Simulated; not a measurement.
**Single-point calculation, with input and output: CF₃NOSn**

- system: CF₃NOSn, SMILES O=C=[N][Sn]([F])([F])[F]
- method: RKS PBEsol-d3bj/def2-mTZVP

The geometry comes from this level: PBE0-D4/def2-TZVP.

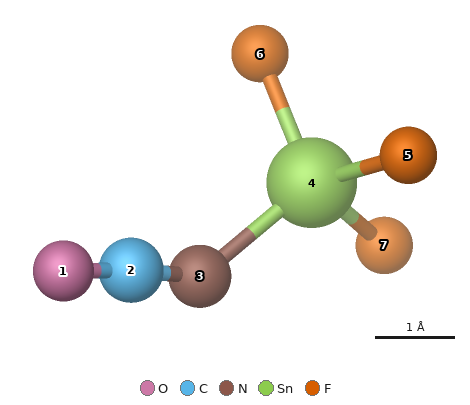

Figure 1. The input geometry (ball-and-stick view, seen at a tilt; atoms are numbered from 1 in the order of the input). Sticks mark near contacts.

## The input
```yaml
crystal:
  periodic: [false, false, false]
  atoms:
    - {symbol: O, position_ang: [0.618670, 2.754348, 1.113592]}
    - {symbol: C, position_ang: [0.293537, 1.880515, 0.427812]}
    - {symbol: N, position_ang: [-0.069225, 1.032311, -0.356300]}
    - {symbol: Sn, position_ang: [-0.165015, -0.927034, -0.306470]}
    - {symbol: F, position_ang: [-1.362971, -1.542817, 1.008825]}
    - {symbol: F, position_ang: [1.512274, -1.710465, 0.037396]}
    - {symbol: F, position_ang: [-0.766069, -1.554858, -1.970456]}
basis:
  gaussian: {orbitals: def2-mTZVP}
hamiltonian: {xc: {name: PBEsol}, dispersion: d3bj}
scf: {lower_state_search: full}
outputs: {forces: true}
output: {forces: true}
```

Machine: 4 threads of Arm Neoverse V2, 23 GiB of memory available, shared host.

Command:
```bash
dft run in.yaml --threads 4 --pin off --events-out ev --progress --plain --max-ram 10444MiB
```

## What the program printed
```
Error: YAML parse error: error: line 15 column 1: unknown field `outputs`, expected one of crystal, accuracy, basis, kpoints, hamiltonian, magnetization, projection, total_charge, correlation, batch, efield, external_charges, scf, relax, neb, saddle, md, ramp, phonons, dielectric, real_time, elastic, magnetic_configurations, gw, evaluate, workflow, output, checkpoint, execution
  --> <input>:15:1
   |
13 | hamiltonian: {xc: {name: PBEsol}, dispersion: d3bj}
14 | scf: {lower_state_search: full}
15 | outputs: {forces: true}
   | ^ unknown field `outputs`, expected one of crystal, accuracy, basis, kpoints, hamiltonian, magnetization, projection, total_charge, correlation, batch, efield, external_charges, scf, relax, neb, saddle, md, ramp, phonons, dielectric, real_time, elastic, magnetic_configurations, gw, evaluate, workflow, output, checkpoint, execution
16 | output: {forces: true}
   |
```

## Outcome

| quantity | value |
| --- | --- |
| outcome | refused by the program |

This input holds a deliberate fault: key. The program refused the input: “YAML parse error: error: line 15 column 1: unknown field `outputs`, expected one of crystal, accuracy, basis, kpoints, hamiltonian, magnetization, projection, total_charge, correlation, batch, efield, external_charges, scf, relax, neb, saddle, md, ramp, phonons, dielectric, real_time, elastic, magnetic_configurations, …”

The run behind this (7 atoms in its input) lasted 0.05 s of wall time on 4 threads of Arm Neoverse V2. The machine was shared, and the program was a development build.
